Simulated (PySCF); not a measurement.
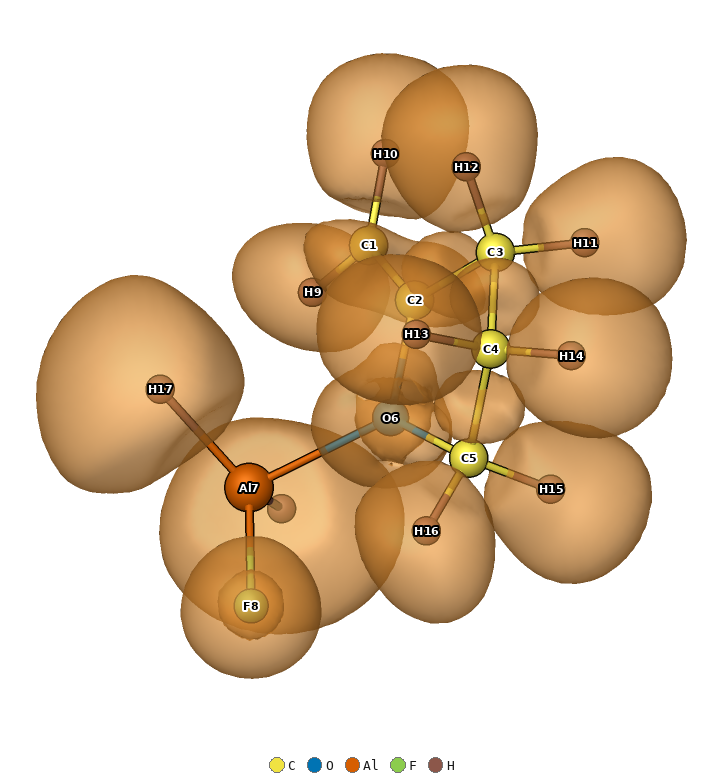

The picture shows: C5H10AlFO. Isosurface of the ELF at 0.75 (orange), seen at an oblique angle. Core shells and regions of very low density are left out.

Geometry: GFN2-xTB.

Method: PBE0/def2-SVPD, SCF density, gas phase (PySCF).

```tsv
atom	x (Å)	y (Å)	z (Å)
C	0.0827	2.0964	-0.2375
C	-0.3171	0.8567	-0.0376
C	-1.7046	0.2780	-0.1253
C	-1.4383	-1.2286	-0.1281
C	-0.1566	-1.3037	0.6917
O	0.5765	-0.1496	0.2913
Al	2.4055	-0.0018	-0.2026
F	2.8079	-1.6018	0.0120
H	1.1202	2.3588	-0.1249
H	-0.6129	2.8628	-0.5241
H	-2.2871	0.5727	0.7513
H	-2.2302	0.6225	-1.0135
H	-1.2503	-1.5779	-1.1441
H	-2.2470	-1.8116	0.3053
H	-0.3705	-1.2368	1.7654
H	0.4560	-2.1832	0.4968
H	2.2371	0.4727	-1.6687
H	2.9198	0.9809	0.8808
```

Where are the electrons localised?

The surface consists of four regions between bonded C–C atoms (shared pairs), ten regions around hydrogen nuclei, one region on O in which the atom's valence shell and bonds are merged and one region wrapped around F (its valence shell).

Values along some short contacts:
C–C (1.32 Å): the ELF peaks at about 0.95 between the atoms; a short, multiple covalent bond. C–O (1.39 Å): the ELF peaks at about 0.90 between the atoms: a shared but strongly polarised pair.

Timing: the TDDFT PBE0/def2-SVPD run behind this (18 atoms in its input) needed 74 s (wall time) on one thread of Arm Neoverse V2, with a peak memory of 0.98 GiB. The host was shared, so the time is rough.
